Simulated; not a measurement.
## Electronic structure of GeSb (slab) in real space

The calculation's input:

```
crystal:
  lattice:
    - [4.0457716196, 0.0, 0.0]
    - [-2.0228858098, 3.5037410005, 0.0]
    - [0.0, 0.0, 19.8342000257]
  atoms:
    - { symbol: Ge, position: [0.3333333333, 0.6666666667, 0.2613798898] }
    - { symbol: Ge, position: [0.6666666667, 0.3333333333, 0.2268808419] }
    - { symbol: Sb, position: [1.1111111111, 0.5555555556, 0.5462383162] }
    - { symbol: Sb, position: [0.7777777778, 0.8888888889, 0.4630517493] }
basis:
  ecutwfc: 420
kpoints:
  mp_grid: { grid: [9, 9, 1] }
hamiltonian:
  xc: pbe
  pseudopotentials: { kind: paw, paw: { folder: soft_1 } }
  dispersion: d3bj
scf:
  occupations: { method: gaussian, width: 0.1 }
output:
  forces: true
  eigenvalues: true
  write_density: true
  write_potential: true
  elf: true
  volumetric_format: npy
efield:
  axis: 3
  dipole_correction: true
  ramp_width: 0.04
```

Run with:

```sh
dft run input.yaml --threads 1 --pin off --max-ram 3072MiB --backend cpu --events-out ev --progress --plain --runs-dir out
```

PAW files of the earlier set (soft_1).

Theory: DFT PBE+D3(BJ), scalar-relativistic, plane waves, PAW.

The density is the valence pseudo-density of a PAW calculation; it isn't the true density close to the nuclei.

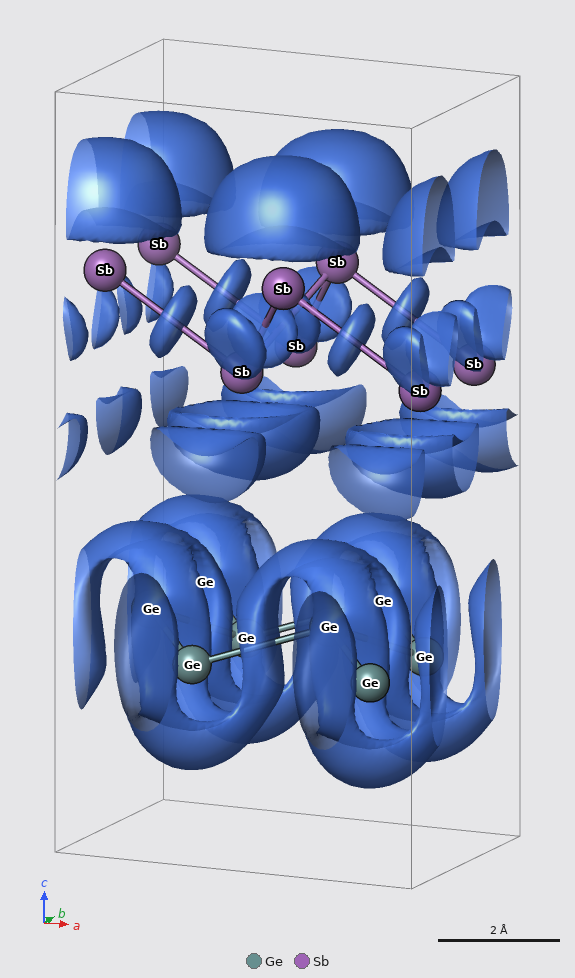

Figure 1. Isosurface of the electron localisation function at 0.6 (blue), seen slightly off an axis. Core shells and regions of very low density are left out. Sticks mark near contacts.

### Where are the electrons localised?

The surface consists of three regions between bonded Sb–Sb atoms (shared pairs), two lobes on Sb, pointing away from the bonds (lone pairs) and sheets that run through the cell in two directions, counted in one cell of 4 atoms. Counts are for one cell; the picture repeats the cell along the surface.


Ge–Ge (2.43 Å): the ELF peaks at about 0.75 between the atoms. Sb–Sb (2.86 Å): the ELF peaks at about 0.70 between the atoms.

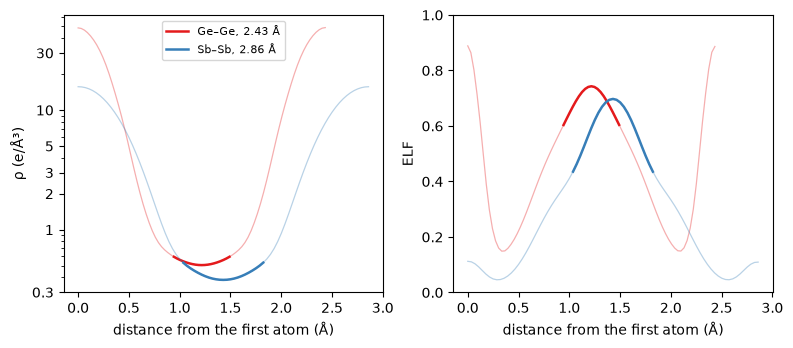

Figure 2. Valence electron density and electron localisation function along straight lines between neighbouring atoms. Thin, pale parts lie inside the atomic spheres.

### What can be read from the curves?

Ge–Ge (2.43 Å): ρ at the midpoint is about 0.51 e/Å³; the ELF peaks at about 0.75 between the atoms.
Sb–Sb (2.86 Å): the density is about 0.38 e/Å³ at the midpoint; the ELF peaks at about 0.70 between the atoms.

A run of the PBE+D3(BJ) single point behind this (4 atoms in its input) took 20 s of wall time on one thread of Intel Xeon Platinum 8488C (Sapphire Rapids), with a peak memory of 0.58 GiB. The host was shared, so the time is rough. The program was a development build.
